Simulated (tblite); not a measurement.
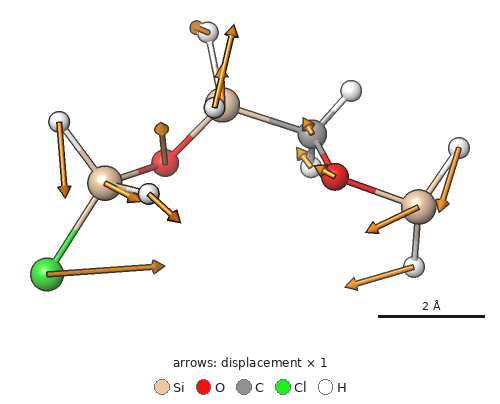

This is a relaxation of CH8ClO2Si3 (multiplicity 2). The starting structure is drawn; orange arrows show the displacements, at their true length. The two geometries are superimposed by the best rigid fit.

A ball-and-stick model, seen face on.

Method: GFN2-xTB geometry optimisation, gas phase in tblite 0.8.0. 

What did the optimiser do to the structure, and how much energy did it gain?

After 219 geometry steps the energy has fallen by 1.403 eV. The Cl atom moves most after the best rigid fit: 2.41 Å. Largest moves by element: Cl 2.41 Å, H 1.67 Å, O 1.33 Å, Si 1.15 Å, C 0.41 Å. Near-neighbour distances that change, for instance: Si–Si 2.727 → 3.119 Å, O–Si 1.719 → 1.619 Å, Cl–Si 2.100 → 2.001 Å, O–Si 1.704 → 1.626 Å. Bond angles that change, for instance: Si–O–Si 105.6° → 148.0°, Si–O–C 112.0° → 126.9°, H–Si–H 106.8° → 115.8°. Among other motions, groups turn about O–Si by about 120°, O–Si by about 105°, C–Si by about 45°. The run took 1.8 s on 1 thread of Arm Neoverse V2, with other jobs on the host.
